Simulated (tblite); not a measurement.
# C2H4AlBrS: geometry relaxation

The run: geometry relaxation of C2H4AlBrS. Method and program: GFN2-xTB geometry optimisation, gas phase (tblite 0.8.0).

It belongs to a series of runs on one base structure; here: O replaced by S.

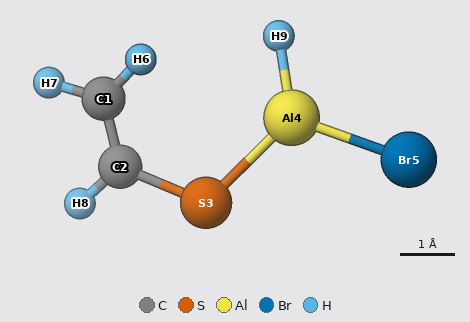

**Figure 1.** The structure as given in the input (ball-and-stick view, seen at a tilt; atoms are numbered from 1 in the order of the input). Sticks mark near contacts.

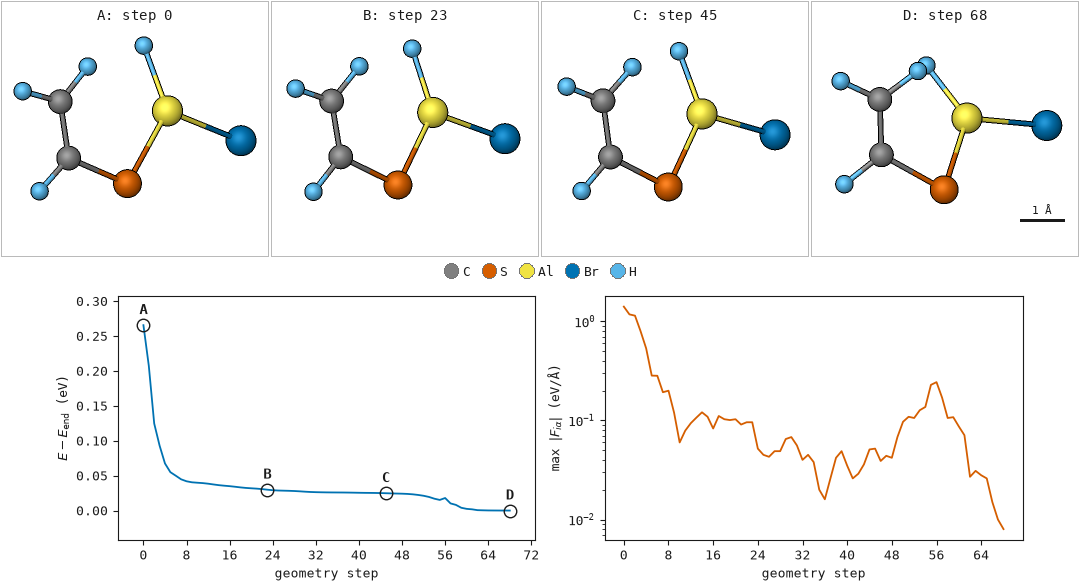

**Figure 2.** Frames of the relaxation (ball-and-stick view, seen at a tilt) above the curves, on which the letters mark them (steps are counted from 0).

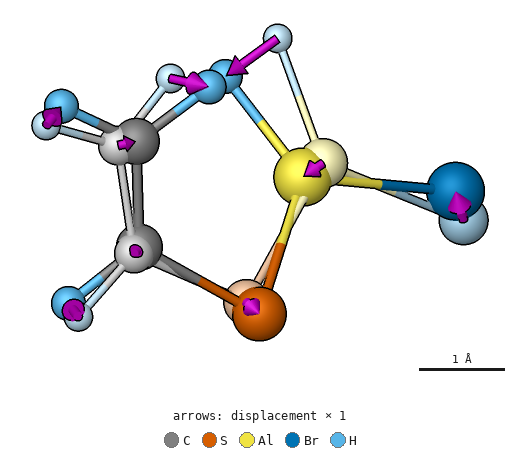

**Figure 3.** Start (faint) and end (solid) with the displacements as pink arrows, at true length (ball-and-stick view, seen at a tilt). The two geometries are laid on each other by the best rigid fit. The atom that moves furthest after the best rigid fit is H9 (0.77 Å). Largest moves by element: H 0.77 Å, Br 0.47 Å, Al 0.31 Å, S 0.30 Å, C 0.23 Å. Among the contacts that change: Al4–Br5 2.365 → 2.249 Å, S3–Al4 2.275 → 2.199 Å, Al4–H9 1.578 → 1.519 Å, C1–H7 1.102 → 1.077 Å. Among the angles that change: C2–S3–Al4 112.8° → 95.8°, S3–C2–H8 117.2° → 112.8°, S3–Al4–Br5 115.8° → 120.2°. The energy falls by 0.266 eV in 68 geometry steps. The largest force component goes from 1.4 to 0.008 eV/Å. (Atoms are counted from 1 in the order of the input.)

The input and output of the run follow.

Input file
```
{"job": {"kind": "relax", "xc": "GFN2-xTB", "basis": "xTB"}, "charge": 0, "multiplicity": 1}
C     -1.607000     0.116300    -0.079100
C     -1.045000    -1.064600    -0.324000
S      0.726200    -1.321200    -0.350500
Al     1.893800     0.617800    -0.584000
Br     4.238500     0.388700    -0.789200
H     -1.039900     1.019200     0.104100
H     -2.708100     0.152000    -0.082400
H     -1.676900    -1.936800    -0.489600
H      1.232000     2.034600    -0.799300
```

The first line tells a small driver script what to run in tblite; the rest is the geometry in Å.

Launched with:
```bash
OMP_NUM_THREADS=1 python <driver script> task.json out
```

The program's output
```
step      E/eV     max force
  0    -401.98515    1.432
  1    -402.04351    1.196
  2    -402.12606    1.175
  3    -402.15771    0.802
  4    -402.18330    0.538
  5    -402.19576    0.287
  6    -402.20083    0.285
  7    -402.20602    0.209
  8    -402.20882    0.205
  9    -402.21028    0.121
 10    -402.21088    0.066
 11    -402.21142    0.083
 12    -402.21227    0.100
 13    -402.21337    0.111
 14    -402.21439    0.121
 15    -402.21515    0.112
 16    -402.21582    0.094
 17    -402.21665    0.113
 18    -402.21758    0.105
 19    -402.21833    0.101
 20    -402.21886    0.108
 21    -402.21935    0.101
 22    -402.22001    0.104
 23    -402.22086    0.108
 24    -402.22163    0.073
 25    -402.22206    0.053
 26    -402.22227    0.044
 27    -402.22248    0.051
 28    -402.22277    0.063
 29    -402.22321    0.073
 30    -402.22373    0.072
 31    -402.22416    0.059
 32    -402.22442    0.054
 33    -402.22460    0.045
 34    -402.22473    0.038
 35    -402.22481    0.026
 36    -402.22486    0.025
 37    -402.22491    0.026
 38    -402.22500    0.042
 39    -402.22513    0.049
 40    -402.22528    0.040
 41    -402.22540    0.030
 42    -402.22547    0.031
 43    -402.22556    0.037
 44    -402.22571    0.052
 45    -402.22594    0.053
 46    -402.22620    0.044
 47    -402.22640    0.046
 48    -402.22660    0.049
 49    -402.22693    0.076
 50    -402.22751    0.116
 51    -402.22841    0.145
 52    -402.22958    0.146
 53    -402.23127    0.133
 54    -402.23377    0.175
 55    -402.23554    0.243
 56    -402.23280    0.293
 57    -402.24053    0.173
 58    -402.24265    0.132
 59    -402.24678    0.137
 60    -402.24834    0.090
 61    -402.24900    0.073
 62    -402.25019    0.027
 63    -402.25041    0.044
 64    -402.25060    0.033
 65    -402.25067    0.032
 66    -402.25072    0.021
 67    -402.25075    0.012
 68    -402.25077    0.008
```

Trajectory as extended XYZ (Å, eV, eV/Å), 23 of the 69 frames kept, from step=0 to step=68
```
9
Properties=species:S:1:pos:R:3:forces:R:3 step=0 energy=-401.98515
C    -1.6070    0.1163   -0.0791   -0.5680  -0.6440  -0.1800
C    -1.0450   -1.0646   -0.3240   -0.0240   0.7280   0.1580
S     0.7262   -1.3212   -0.3505    0.0240   0.3910  -0.0860
Al    1.8938    0.6178   -0.5840    0.3640  -0.3650  -0.2600
Br    4.2385    0.3887   -0.7892   -1.4130   0.1510   0.1730
H    -1.0399    1.0192    0.1041   -0.0970  -0.0870  -0.0200
H    -2.7081    0.1520   -0.0824    0.7490   0.2580   0.0750
H    -1.6769   -1.9368   -0.4896    0.6220   0.0890  -0.0020
H     1.2320    2.0346   -0.7993    0.3420  -0.5210   0.1420
9
Properties=species:S:1:pos:R:3:forces:R:3 step=3 energy=-402.15771
C    -1.6198    0.1074   -0.0844    0.0070   0.5530   0.1090
C    -1.0346   -1.0381   -0.3187    0.3890  -0.4800  -0.1380
S     0.7275   -1.2871   -0.3576    0.0700   0.0590  -0.0300
Al    1.9064    0.5891   -0.6054   -0.7980  -0.0430  -0.0700
Br    4.1302    0.4003   -0.7753    0.1330  -0.0150   0.0260
H    -1.0556    1.0035    0.1005    0.0620   0.2120   0.0280
H    -2.6833    0.1740   -0.0762   -0.4010   0.1040   0.0350
H    -1.6206   -1.9306   -0.4901    0.3370  -0.1130  -0.0330
H     1.2633    1.9875   -0.7868    0.2000  -0.2770   0.0750
9
Properties=species:S:1:pos:R:3:forces:R:3 step=6 energy=-402.20083
C    -1.6190    0.1178   -0.0838   -0.0510   0.0190  -0.0010
C    -1.0182   -1.0331   -0.3213   -0.0930   0.1330  -0.0010
S     0.7338   -1.2811   -0.3614   -0.0220  -0.2830   0.0230
Al    1.8602    0.5753   -0.6184    0.0140  -0.0570  -0.0360
Br    4.1003    0.4028   -0.7682   -0.0490  -0.0160   0.0230
H    -1.0545    1.0184    0.1019   -0.0060   0.0870   0.0000
H    -2.6971    0.1884   -0.0715    0.1350   0.0050   0.0130
H    -1.5766   -1.9409   -0.4937    0.1540  -0.0590  -0.0220
H     1.2846    1.9583   -0.7777   -0.0840   0.1710   0.0020
9
Properties=species:S:1:pos:R:3:forces:R:3 step=9 energy=-402.21028
C    -1.6180    0.1268   -0.0832    0.1200   0.0070  -0.0090
C    -1.0181   -1.0237   -0.3233    0.0750  -0.0460  -0.0010
S     0.7325   -1.3078   -0.3601   -0.0140  -0.0130   0.0100
Al    1.8439    0.5652   -0.6262    0.0020  -0.0090  -0.0060
Br    4.0869    0.4014   -0.7635   -0.0530  -0.0150   0.0120
H    -1.0555    1.0322    0.1022   -0.0280  -0.0110  -0.0140
H    -2.6922    0.1941   -0.0685    0.0010   0.0170   0.0050
H    -1.5477   -1.9488   -0.4971   -0.0390   0.0530  -0.0030
H     1.2817    1.9666   -0.7744   -0.0650   0.0180   0.0070
9
Properties=species:S:1:pos:R:3:forces:R:3 step=12 energy=-402.21227
C    -1.6078    0.1268   -0.0848   -0.0760  -0.0190  -0.0060
C    -1.0102   -1.0255   -0.3234   -0.0210   0.0290   0.0050
S     0.7335   -1.3162   -0.3583    0.0940   0.0090  -0.0030
Al    1.8393    0.5636   -0.6280   -0.0910   0.0410   0.0040
Br    4.0790    0.3986   -0.7611    0.0020  -0.0140   0.0050
H    -1.0567    1.0357    0.1007    0.0730   0.0390   0.0010
H    -2.6851    0.1964   -0.0677    0.0920  -0.0180  -0.0120
H    -1.5493   -1.9436   -0.4984   -0.0410   0.0010  -0.0050
H     1.2709    1.9703   -0.7729   -0.0320  -0.0670   0.0110
9
Properties=species:S:1:pos:R:3:forces:R:3 step=15 energy=-402.21515
C    -1.5908    0.1288   -0.0879    0.0040   0.0440   0.0150
C    -0.9970   -1.0263   -0.3235   -0.0440   0.0290  -0.0070
S     0.7464   -1.3297   -0.3556   -0.0270   0.0040  -0.0060
Al    1.8182    0.5652   -0.6312    0.0200   0.0080   0.0240
Br    4.0601    0.3916   -0.7555   -0.0200   0.0070  -0.0030
H    -1.0490    1.0448    0.0973    0.1090  -0.0240  -0.0010
H    -2.6652    0.1987   -0.0680   -0.0190  -0.0260  -0.0260
H    -1.5548   -1.9335   -0.5013    0.0280  -0.0170   0.0070
H     1.2458    1.9663   -0.7682   -0.0510  -0.0240  -0.0040
9
Properties=species:S:1:pos:R:3:forces:R:3 step=19 energy=-402.21833
C    -1.5737    0.1389   -0.0882    0.0260  -0.0310  -0.0170
C    -0.9919   -1.0220   -0.3253    0.0350  -0.0350  -0.0010
S     0.7496   -1.3393   -0.3548   -0.0510   0.0090  -0.0040
Al    1.8010    0.5674   -0.6264   -0.0060  -0.0320   0.0230
Br    4.0396    0.3873   -0.7513    0.0270   0.0260  -0.0060
H    -1.0123    1.0460    0.0942   -0.0180  -0.0510   0.0040
H    -2.6489    0.1979   -0.0752    0.0030   0.1010   0.0050
H    -1.5550   -1.9266   -0.5018    0.0170   0.0040   0.0060
H     1.2052    1.9564   -0.7652   -0.0330   0.0090  -0.0090
9
Properties=species:S:1:pos:R:3:forces:R:3 step=22 energy=-402.22001
C    -1.5631    0.1396   -0.0907   -0.0600  -0.0080  -0.0050
C    -0.9869   -1.0239   -0.3263   -0.0620   0.0020   0.0040
S     0.7462   -1.3446   -0.3549    0.0960  -0.0410   0.0020
Al    1.7924    0.5651   -0.6205   -0.0120   0.0380  -0.0010
Br    4.0322    0.3896   -0.7500    0.0030   0.0340  -0.0010
H    -0.9948    1.0396    0.0934    0.0160   0.0170   0.0140
H    -2.6385    0.2128   -0.0785    0.0370   0.0660   0.0010
H    -1.5532   -1.9241   -0.5014   -0.0320  -0.0610  -0.0130
H     1.1793    1.9518   -0.7651    0.0140  -0.0460  -0.0020
9
Properties=species:S:1:pos:R:3:forces:R:3 step=25 energy=-402.22206
C    -1.5531    0.1405   -0.0945    0.0320   0.0210   0.0150
C    -0.9869   -1.0287   -0.3273   -0.0200  -0.0160   0.0000
S     0.7502   -1.3550   -0.3550   -0.0050  -0.0210   0.0170
Al    1.7805    0.5649   -0.6124    0.0220  -0.0100  -0.0210
Br    4.0226    0.3997   -0.7487   -0.0270   0.0450   0.0060
H    -0.9698    1.0305    0.0947    0.0230   0.0200   0.0060
H    -2.6244    0.2448   -0.0827   -0.0140  -0.0140  -0.0080
H    -1.5535   -1.9297   -0.5024   -0.0360  -0.0190  -0.0160
H     1.1479    1.9390   -0.7656    0.0250  -0.0060  -0.0020
9
Properties=species:S:1:pos:R:3:forces:R:3 step=28 energy=-402.22277
C    -1.5495    0.1419   -0.0933   -0.0030  -0.0220  -0.0030
C    -0.9904   -1.0316   -0.3272    0.0190   0.0060   0.0040
S     0.7498   -1.3593   -0.3526   -0.0470   0.0050   0.0110
Al    1.7803    0.5630   -0.6135   -0.0440  -0.0440  -0.0070
Br    4.0199    0.4092   -0.7480    0.0290   0.0350   0.0020
H    -0.9621    1.0308    0.0962   -0.0020  -0.0280   0.0010
H    -2.6221    0.2498   -0.0847    0.0360  -0.0070  -0.0020
H    -1.5590   -1.9332   -0.5047   -0.0020   0.0490   0.0000
H     1.1468    1.9355   -0.7663    0.0160   0.0070  -0.0050
9
Properties=species:S:1:pos:R:3:forces:R:3 step=31 energy=-402.22416
C    -1.5364    0.1430   -0.0920   -0.0560  -0.0100  -0.0170
C    -0.9936   -1.0377   -0.3267    0.0090   0.0410  -0.0020
S     0.7423   -1.3739   -0.3441    0.0350  -0.0330   0.0000
Al    1.7687    0.5498   -0.6170   -0.0270  -0.0020   0.0110
Br    4.0118    0.4398   -0.7446    0.0190   0.0110  -0.0020
H    -0.9395    1.0251    0.0998    0.0030  -0.0390   0.0100
H    -2.6068    0.2658   -0.0902    0.0060  -0.0030   0.0060
H    -1.5719   -1.9318   -0.5107    0.0050   0.0530   0.0090
H     1.1390    1.9259   -0.7686    0.0070  -0.0170  -0.0130
9
Properties=species:S:1:pos:R:3:forces:R:3 step=34 energy=-402.22473
C    -1.5343    0.1437   -0.0931    0.0200   0.0170   0.0010
C    -0.9926   -1.0368   -0.3271    0.0110  -0.0050  -0.0090
S     0.7424   -1.3821   -0.3412    0.0090  -0.0130   0.0010
Al    1.7625    0.5444   -0.6166    0.0300  -0.0050   0.0100
Br    4.0088    0.4519   -0.7434   -0.0160   0.0060   0.0000
H    -0.9298    1.0189    0.1022   -0.0030   0.0130   0.0170
H    -2.6023    0.2722   -0.0919   -0.0380  -0.0040   0.0020
H    -1.5757   -1.9261   -0.5121   -0.0050  -0.0010  -0.0050
H     1.1347    1.9199   -0.7709   -0.0070  -0.0080  -0.0160
9
Properties=species:S:1:pos:R:3:forces:R:3 step=37 energy=-402.22491
C    -1.5340    0.1446   -0.0931   -0.0030  -0.0040   0.0040
C    -0.9921   -1.0361   -0.3279   -0.0040   0.0060  -0.0010
S     0.7430   -1.3856   -0.3399   -0.0100   0.0110   0.0000
Al    1.7636    0.5419   -0.6158   -0.0070  -0.0060   0.0080
Br    4.0084    0.4569   -0.7433    0.0150   0.0010   0.0000
H    -0.9288    1.0189    0.1051   -0.0150   0.0110   0.0120
H    -2.6040    0.2720   -0.0920    0.0260  -0.0040   0.0000
H    -1.5779   -1.9239   -0.5134    0.0080   0.0010  -0.0090
H     1.1354    1.9174   -0.7738   -0.0080  -0.0160  -0.0130
9
Properties=species:S:1:pos:R:3:forces:R:3 step=40 energy=-402.22528
C    -1.5299    0.1474   -0.0921   -0.0340  -0.0120   0.0170
C    -0.9909   -1.0342   -0.3308   -0.0140   0.0200   0.0140
S     0.7419   -1.3922   -0.3371    0.0080   0.0030   0.0050
Al    1.7640    0.5342   -0.6107   -0.0230   0.0170  -0.0170
Br    4.0084    0.4689   -0.7425    0.0260  -0.0070   0.0070
H    -0.9283    1.0221    0.1159   -0.0050  -0.0130   0.0000
H    -2.6005    0.2737   -0.0927    0.0350   0.0010  -0.0040
H    -1.5802   -1.9193   -0.5195    0.0120   0.0110  -0.0170
H     1.1290    1.9053   -0.7846   -0.0050  -0.0210  -0.0050
9
Properties=species:S:1:pos:R:3:forces:R:3 step=43 energy=-402.22556
C    -1.5287    0.1490   -0.0894    0.0140   0.0030   0.0160
C    -0.9899   -1.0314   -0.3316    0.0110  -0.0130   0.0070
S     0.7423   -1.3948   -0.3352    0.0020   0.0030   0.0130
Al    1.7633    0.5312   -0.6083    0.0230  -0.0060  -0.0290
Br    4.0099    0.4737   -0.7410   -0.0090  -0.0060   0.0130
H    -0.9283    1.0228    0.1232    0.0080  -0.0030   0.0060
H    -2.5971    0.2757   -0.0936   -0.0360   0.0080  -0.0020
H    -1.5790   -1.9150   -0.5255   -0.0010   0.0010  -0.0190
H     1.1212    1.8949   -0.7926   -0.0120   0.0130  -0.0060
9
Properties=species:S:1:pos:R:3:forces:R:3 step=46 energy=-402.22620
C    -1.5265    0.1515   -0.0767    0.0320   0.0090  -0.0290
C    -0.9872   -1.0263   -0.3302    0.0120  -0.0220  -0.0240
S     0.7437   -1.4015   -0.3247   -0.0090   0.0200   0.0220
Al    1.7660    0.5216   -0.6144    0.0180  -0.0200  -0.0160
Br    4.0142    0.4876   -0.7328   -0.0230  -0.0080   0.0110
H    -0.9269    1.0234    0.1446    0.0080  -0.0030   0.0390
H    -2.5945    0.2814   -0.0966   -0.0290   0.0020   0.0120
H    -1.5778   -1.9031   -0.5481   -0.0050  -0.0110   0.0020
H     1.1028    1.8714   -0.8153   -0.0030   0.0340  -0.0160
9
Properties=species:S:1:pos:R:3:forces:R:3 step=49 energy=-402.22693
C    -1.5203    0.1554   -0.0675   -0.0360  -0.0060  -0.0270
C    -0.9838   -1.0220   -0.3330   -0.0290   0.0300  -0.0250
S     0.7437   -1.4108   -0.3071    0.0030   0.0040   0.0190
Al    1.7679    0.5056   -0.6246   -0.0550   0.0530  -0.0010
Br    4.0147    0.5087   -0.7210    0.0160  -0.0190   0.0040
H    -0.9230    1.0231    0.1775    0.0020  -0.0370   0.0360
H    -2.5907    0.2890   -0.0981    0.0680  -0.0080   0.0080
H    -1.5790   -1.8898   -0.5747    0.0070  -0.0060   0.0090
H     1.0842    1.8467   -0.8454    0.0250  -0.0100  -0.0220
9
Properties=species:S:1:pos:R:3:forces:R:3 step=53 energy=-402.23127
C    -1.4939    0.1732   -0.0368    0.0380  -0.0140   0.1270
C    -0.9665   -0.9947   -0.3588    0.0070  -0.0150   0.0250
S     0.7475   -1.4307   -0.2201   -0.0220  -0.0230  -0.0160
Al    1.7561    0.4647   -0.6740   -0.0420   0.0740   0.0880
Br    4.0055    0.5651   -0.6605   -0.0510  -0.0200  -0.0260
H    -0.8985    0.9946    0.3435   -0.0310  -0.0750  -0.0430
H    -2.5578    0.3298   -0.1015    0.0130   0.0210  -0.0540
H    -1.5634   -1.8318   -0.6923    0.0270   0.0480  -0.0270
H     0.9846    1.7357   -0.9935    0.0600   0.0050  -0.0730
9
Properties=species:S:1:pos:R:3:forces:R:3 step=56 energy=-402.23280
C    -1.4322    0.1989    0.0422    0.2440  -0.0220   0.0790
C    -0.9181   -0.9373   -0.3989    0.0810  -0.2390   0.1480
S     0.7561   -1.4636   -0.0861   -0.1750   0.0150  -0.0660
Al    1.6974    0.4214   -0.7108    0.0450   0.0310   0.0700
Br    3.9433    0.6483   -0.5615   -0.2330   0.0130  -0.0580
H    -0.8375    0.9053    0.6184   -0.1330  -0.0990  -0.1380
H    -2.4644    0.4383   -0.1270   -0.1120   0.0650  -0.0160
H    -1.5034   -1.7026   -0.8992    0.1160   0.2160   0.0100
H     0.7724    1.4973   -1.2712    0.1670   0.0210  -0.0290
9
Properties=species:S:1:pos:R:3:forces:R:3 step=59 energy=-402.24678
C    -1.4162    0.1944    0.0510   -0.0140   0.0860  -0.0250
C    -0.9133   -0.9484   -0.3874   -0.0950  -0.0500   0.0710
S     0.7428   -1.5033   -0.0831    0.0060   0.0360  -0.0280
Al    1.6822    0.3932   -0.6892   -0.0650  -0.0010   0.0250
Br    3.9059    0.7105   -0.5680   -0.0200  -0.0160  -0.0100
H    -0.8268    0.9054    0.6233   -0.0560  -0.1080  -0.0630
H    -2.4474    0.4559   -0.1379    0.1030  -0.0320   0.0310
H    -1.5149   -1.6794   -0.9123    0.0880   0.0680   0.0140
H     0.8013    1.4777   -1.2905    0.0530   0.0170  -0.0160
9
Properties=species:S:1:pos:R:3:forces:R:3 step=62 energy=-402.25019
C    -1.4196    0.1921    0.0463   -0.0110   0.0080  -0.0020
C    -0.9188   -0.9551   -0.3788   -0.0010  -0.0180   0.0030
S     0.7418   -1.4958   -0.0840    0.0270  -0.0010   0.0020
Al    1.6732    0.4034   -0.6858   -0.0160   0.0010   0.0150
Br    3.9000    0.6935   -0.5713    0.0090  -0.0100  -0.0040
H    -0.8288    0.8954    0.6181    0.0150   0.0180   0.0100
H    -2.4481    0.4520   -0.1369   -0.0160   0.0000  -0.0020
H    -1.5089   -1.6856   -0.9101   -0.0090  -0.0120  -0.0140
H     0.8226    1.5061   -1.2916    0.0020   0.0140  -0.0090
9
Properties=species:S:1:pos:R:3:forces:R:3 step=65 energy=-402.25067
C    -1.4274    0.1895    0.0395   -0.0100  -0.0260   0.0150
C    -0.9229   -0.9606   -0.3744    0.0080   0.0160  -0.0180
S     0.7460   -1.4855   -0.0940   -0.0040  -0.0020   0.0090
Al    1.6777    0.4168   -0.6825   -0.0020   0.0040   0.0050
Br    3.9106    0.6678   -0.5791   -0.0030  -0.0020  -0.0050
H    -0.8368    0.9031    0.5989    0.0130   0.0150   0.0040
H    -2.4609    0.4379   -0.1337    0.0010   0.0010  -0.0090
H    -1.5110   -1.7001   -0.8959   -0.0070  -0.0090   0.0000
H     0.8383    1.5371   -1.2730    0.0040   0.0040  -0.0010
9
Properties=species:S:1:pos:R:3:forces:R:3 step=68 energy=-402.25077
C    -1.4291    0.1876    0.0401   -0.0010   0.0030   0.0030
C    -0.9234   -0.9612   -0.3755   -0.0010   0.0010  -0.0030
S     0.7459   -1.4841   -0.0954    0.0040   0.0040   0.0040
Al    1.6776    0.4202   -0.6798    0.0010  -0.0080   0.0010
Br    3.9116    0.6630   -0.5819   -0.0010   0.0000  -0.0020
H    -0.8369    0.9049    0.5944   -0.0050  -0.0050  -0.0040
H    -2.4628    0.4349   -0.1343    0.0040   0.0020   0.0010
H    -1.5124   -1.7037   -0.8923    0.0000   0.0000  -0.0010
H     0.8431    1.5443   -1.2694   -0.0020   0.0040   0.0010
```

Results in brief

- outcome: converged
- total energy: −402.2508 eV
- hardware: 1 CPU thread, shared host
- wall time: 0.66 s
- peak memory: 0.18 GiB

Hardware: one thread of Arm Neoverse N1. The machine was shared with other jobs.
